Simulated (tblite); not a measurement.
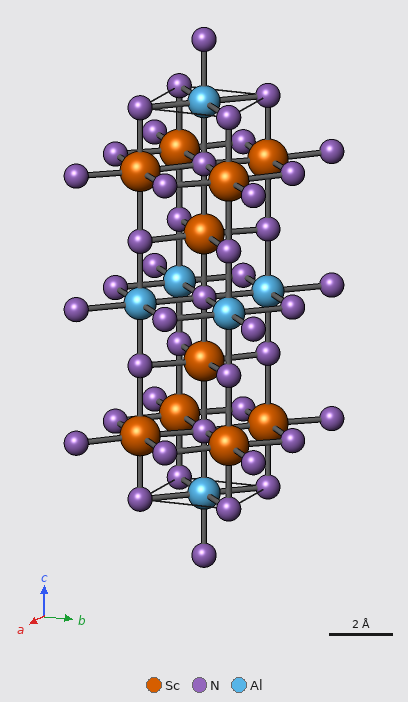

The input geometry (ball-and-stick view of the cell 2 times as large as that of the calculation, set on its symmetry axes, seen slightly off an axis; bonded neighbours outside the cell are drawn too). An atom can appear more than once, as a periodic image. Near neighbours in the periodic cell (some may lie outside the picture): Sc has 6 N at 2.11 to 2.32 Å; N has 1 Al at 2.06 Å and 5 Sc at 2.20 to 2.32 Å; N has 4 Al at 2.20 Å and 2 Sc at 2.11 Å; Al has 6 N at 2.06 to 2.20 Å.

**Sc2AlN3: single-point calculation**

Sc2AlN3 (I4/mmm, 6 atoms in the cell), computed with GFN2-xTB tight binding on a periodic cluster of cells at the zone centre (tblite 0.8.0).

The structure was built on a prototype by a generator; it need not be a known phase. The run did not end well. The geometry comes from this level: r2SCAN.

### Input
```python
import json
from ase import Atoms
from ase.build import make_supercell
from ase.units import Bohr, GPa, Hartree
from tblite.interface import Calculator

atoms = Atoms(['Sc', 'N', 'Sc', 'N', 'Al', 'N'],
              cell=[[-1.55625437, 1.55625437, 6.4955524], [1.55625437, -1.55625437, 6.4955524], [1.55625437, 1.55625437, -6.4955524]],
              scaled_positions=[[0.837628471, 0.837628471, 0.0], [0.658814402, 0.658814402, 0.0], [0.162371529, 0.162371529, 0.0], [0.0, 0.0, 0.0], [0.5, 0.5, 0.0], [0.341185598, 0.341185598, 0.0]],
              pbc=True)
cluster = make_supercell(atoms, [[0, 3, 3], [3, 0, 3], [1, 1, 0]])
calc = Calculator('GFN2-xTB', cluster.numbers, cluster.positions / Bohr, lattice=cluster.cell[:] / Bohr, periodic=cluster.pbc)
calc.set('temperature', 0.02 / Hartree)
calc.set('max-iter', 150)
res = calc.singlepoint()
levels = res.get('orbital-energies') * Hartree
nv = round(res.get('orbital-occupations').sum() / 2)
cells = len(cluster) // len(atoms)
out = {'energy_per_cell': res.get('energy') * Hartree / cells, 'homo': levels[nv - 1], 'lumo': levels[nv],
       'stress': (-res.get('virial') * Hartree / cluster.get_volume() / GPa).tolist(), 'charges': res.get('charges')[:len(atoms)].tolist(), 'electrons': 2 * nv / cells}
json.dump(out, open('results.json', 'w'))
for key, value in out.items():
    print(key, value)
```

Run as:
```bash
python run.py
```

### The program's output
```
------------------------------------------------------------
  cycle        total energy    energy error   density error
------------------------------------------------------------
      1     -196.2095458737  -1.9778159E+02   5.0045621E-01
      2     -151.1491450476   4.5060401E+01   9.8317789E-01
      3     -208.9983942386  -5.7849249E+01   4.9945186E-01
      4     -210.6887057855  -1.6903115E+00   4.4766238E-01
      5     -206.1587611538   4.5299446E+00   4.1145189E-01
      6      467.0723417229   6.7323110E+02   1.0548986E+00
      7      206.2796500433  -2.6079269E+02   8.4186633E-01
      8     -96.06248926079  -3.0234214E+02   5.0925400E-01
      9     -151.8534161075  -5.5790927E+01   3.9917381E-01
     10     -150.5247197244   1.3286964E+00   3.9761467E-01
     11     -148.4369409133   2.0877788E+00   4.0412851E-01
     12     -158.7960289403  -1.0359088E+01   3.9041475E-01
     13     -174.3954366739  -1.5599408E+01   3.5129591E-01
     14     -166.4767763926   7.9186603E+00   3.8699638E-01
     15     -183.6366035407  -1.7159827E+01   3.1795776E-01
     16     -192.1738276124  -8.5372241E+00   2.9773639E-01
     17     -77.49271371732   1.1468111E+02   5.5377465E-01
     18     -78.09903346243  -6.0631975E-01   5.2658373E-01
     19     -139.1642148983  -6.1065181E+01   4.1502736E-01
     20     -109.8418498076   2.9322365E+01   4.7992774E-01
     21     -212.7854424943  -1.0294359E+02   1.7289332E-01
     22     -208.6368456674   4.1485968E+00   2.3345080E-01
     23     -95.49898240010   1.1313786E+02   5.1087016E-01
     24     -44.97867357850   5.0520309E+01   5.6554050E-01
     25      2.673043809868   4.7651717E+01   6.1126198E-01
     26     -9.160714888038  -1.1833759E+01   5.8398348E-01
     27     -24.61129142775  -1.5450577E+01   5.8703981E-01
     28     -51.50961067048  -2.6898319E+01   5.6804668E-01
     29     -68.92816728533  -1.7418557E+01   5.3336973E-01
     30     -67.78010894105   1.1480583E+00   5.3036335E-01
     31     -61.51934691774   6.2607620E+00   5.3052862E-01
     32     -64.01504357429  -2.4956967E+00   5.2730592E-01
     33     -78.28740355041  -1.4272360E+01   5.2592278E-01
     34     -113.7357722552  -3.5448369E+01   4.7685400E-01
     35     -126.2043896664  -1.2468617E+01   4.7518990E-01
     36     -121.8364441354   4.3679455E+00   4.7863526E-01
     37     -104.5689481634   1.7267496E+01   5.0597530E-01
     38     -90.42734357822   1.4141605E+01   5.2298620E-01
     39     -89.32779835684   1.0995452E+00   5.2580944E-01
     40     -89.49583698375  -1.6803863E-01   5.2570323E-01
     41     -88.93770846476   5.5812852E-01   5.2674861E-01
     42     -85.64494125437   3.2927672E+00   5.3068163E-01
     43     -84.51019009676   1.1347512E+00   5.3011101E-01
     44     -83.38804402381   1.1221461E+00   5.3184005E-01
     45     -83.41533783546  -2.7293812E-02   5.3158772E-01
     46     -80.92615687047   2.4891810E+00   5.3329461E-01
     47     -81.90051723395  -9.7436036E-01   5.3234172E-01
     48     -83.10772872035  -1.2072115E+00   5.2988317E-01
     49     -82.71579375818   3.9193496E-01   5.3060235E-01
     50     -82.58358482192   1.3220894E-01   5.3126592E-01
     51     -86.47977182596  -3.8961870E+00   5.2479228E-01
     52     -82.89311583380   3.5866560E+00   5.2847323E-01
     53     -85.69593628725  -2.8028205E+00   5.2419610E-01
     54     -93.92468976776  -8.2287535E+00   5.1124833E-01
     55     -93.36759512753   5.5709464E-01   5.0932932E-01
     56     -93.58193203497  -2.1433691E-01   5.0814287E-01
     57     -92.17547982366   1.4064522E+00   5.1121745E-01
     58     -92.20052203666  -2.5042213E-02   5.1155076E-01
     59     -91.91038602260   2.9013601E-01   5.1182539E-01
     60     -91.19631506125   7.1407096E-01   5.0528916E-01
     61     -91.13904275854   5.7272303E-02   5.0526948E-01
     62     -91.30899636195  -1.6995360E-01   5.0506917E-01
     63     -89.42420732253   1.8847890E+00   5.0554848E-01
     64     -88.67224701654   7.5196031E-01   5.0513085E-01
     65     -88.08353286215   5.8871415E-01   5.1039216E-01
     66     -97.58594590981  -9.5024130E+00   5.2143337E-01
     67     -103.9646636286  -6.3787177E+00   5.0776852E-01
     68     -105.2230764207  -1.2584128E+00   5.0195507E-01
     69     -112.6228603217  -7.3997839E+00   4.8894576E-01
     70     -114.8187743119  -2.1959140E+00   4.8621994E-01
     71     -115.9965869224  -1.1778126E+00   4.8649442E-01
     72     -118.0905041457  -2.0939172E+00   4.8696377E-01
     73     -125.9349913581  -7.8444872E+00   4.7286288E-01
     74     -100.9820951784   2.4952896E+01   5.0851888E-01
     75     -99.47394748753   1.5081477E+00   5.1006632E-01
     76     -99.50766135855  -3.3713871E-02   5.0906268E-01
     77     -108.9856222919  -9.4779609E+00   4.9432944E-01
     78     -111.3995399537  -2.4139177E+00   4.8971993E-01
     79     -123.7493414794  -1.2349802E+01   4.7240221E-01
     80     -149.2726666444  -2.5523325E+01   4.4443382E-01
     81     -152.8274033840  -3.5547367E+00   4.3861601E-01
     82     -143.0407584301   9.7866450E+00   4.5726600E-01
     83     -154.3061365124  -1.1265378E+01   4.3463907E-01
     84     -163.9693158551  -9.6631793E+00   4.1726531E-01
     85     -164.5281708751  -5.5885502E-01   4.1636446E-01
     86     -167.9594202566  -3.4312494E+00   4.1055822E-01
     87     -162.9029816105   5.0564386E+00   4.2300919E-01
     88     -161.9106138965   9.9236771E-01   4.2572678E-01
     89     -157.1160471213   4.7945668E+00   4.3539007E-01
     90     -157.5680420953  -4.5199497E-01   4.3395515E-01
     91     -155.3261441422   2.2418980E+00   4.3992878E-01
     92     -155.3700266510  -4.3882509E-02   4.3986319E-01
     93     -153.2197481638   2.1502785E+00   4.4365178E-01
     94     -149.7221210927   3.4976271E+00   4.5108117E-01
     95     -149.6706290624   5.1492030E-02   4.5110440E-01
     96     -151.0801492624  -1.4095202E+00   4.4918713E-01
     97     -150.9975459511   8.2603311E-02   4.4917852E-01
     98     -157.8650858380  -6.8675399E+00   4.3773129E-01
     99     -156.3889500621   1.4761358E+00   4.4070287E-01
    100     -156.6390189591  -2.5006890E-01   4.4025062E-01
    101     -156.7291310610  -9.0112102E-02   4.4064243E-01
    102     -157.4301533334  -7.0102227E-01   4.4034637E-01
    103     -163.6812419845  -6.2510887E+00   4.2940994E-01
    104     -163.1293491391   5.5189285E-01   4.2906352E-01
    105     -163.8656911736  -7.3634203E-01   4.2721824E-01
    106     -163.7113882853   1.5430289E-01   4.2757567E-01
    107     -163.2952515772   4.1613671E-01   4.2874914E-01
    108     -163.3162340816  -2.0982504E-02   4.2877702E-01
    109     -160.8720385688   2.4441955E+00   4.3460446E-01
    110     -160.9553986026  -8.3360034E-02   4.3430360E-01
    111     -159.8297883142   1.1256103E+00   4.3644625E-01
    112     -158.8028356949   1.0269526E+00   4.3577503E-01
    113     -154.5092874283   4.2935483E+00   4.4086152E-01
    114     -155.7814230023  -1.2721356E+00   4.4132593E-01
    115     -152.2013694986   3.5800535E+00   4.4562082E-01
    116     -157.3772289153  -5.1758594E+00   4.3734864E-01
    117     -156.5539156232   8.2331329E-01   4.3854808E-01
    118     -156.9758278708  -4.2191225E-01   4.3678505E-01
    119     -153.0628168323   3.9130110E+00   4.4571440E-01
    120     -152.4771702279   5.8564660E-01   4.4731901E-01
    121     -153.2113662993  -7.3419607E-01   4.4456202E-01
    122     -153.4946982765  -2.8333198E-01   4.4388448E-01
    123     -155.5107672620  -2.0160690E+00   4.4345200E-01
    124     -156.5690510164  -1.0582838E+00   4.4065718E-01
    125     -160.2219970121  -3.6529460E+00   4.3574507E-01
    126     -162.9404271390  -2.7184301E+00   4.3045911E-01
    127     -169.8143753966  -6.8739483E+00   4.1482968E-01
    128     -169.8153835243  -1.0081277E-03   4.1477830E-01
    129     -173.6223999234  -3.8070164E+00   4.0184386E-01
    130     -173.7813865475  -1.5898662E-01   4.0075241E-01
    131     -172.1047365526   1.6766500E+00   4.0683344E-01
    132     -174.3706147926  -2.2658782E+00   4.0120009E-01
    133     -174.5822210376  -2.1160625E-01   4.0272252E-01
    134     -175.6073173785  -1.0250963E+00   3.9642967E-01
    135     -172.4221042894   3.1852131E+00   4.0384976E-01
    136     -169.9022978034   2.5198065E+00   4.1008183E-01
    137     -169.9009103034   1.3875001E-03   4.1005859E-01
    138     -169.5771484006   3.2376190E-01   4.1119938E-01
    139     -169.2505521986   3.2659620E-01   4.1090661E-01
    140     -162.8940872140   6.3564650E+00   4.2517378E-01
    141     -159.2910306492   3.6030566E+00   4.2925106E-01
    142     -158.1333591506   1.1576715E+00   4.3236687E-01
    143     -172.2616584960  -1.4128299E+01   3.9887077E-01
    144     -173.5465215180  -1.2848630E+00   3.9645929E-01
    145     -172.9914770645   5.5504445E-01   3.9731881E-01
    146     -177.6001937545  -4.6087167E+00   3.8696982E-01
    147     -177.6383437420  -3.8149987E-02   3.8931116E-01
    148     -169.3155760904   8.3227677E+00   4.0696278E-01
    149     -169.3450384411  -2.9462351E-02   4.0691023E-01
    150     -171.7513708156  -2.4063324E+00   4.0053853E-01
------------------------------------------------------------

 total:                                  37.699 sec
tblite.exceptions.TBLiteRuntimeError: SCF not converged in 150 cycles
```

### Outcome

- outcome: not converged
- space group (tolerance 0.01 Å): I4/mmm (139)
- hardware: 1 thread of Arm Neoverse V1, 24 GiB of memory available, shared host
- wall time: 38 s
- peak memory: 0.17 GiB

### Diagnosis

The run did not converge. Its last values are not results.
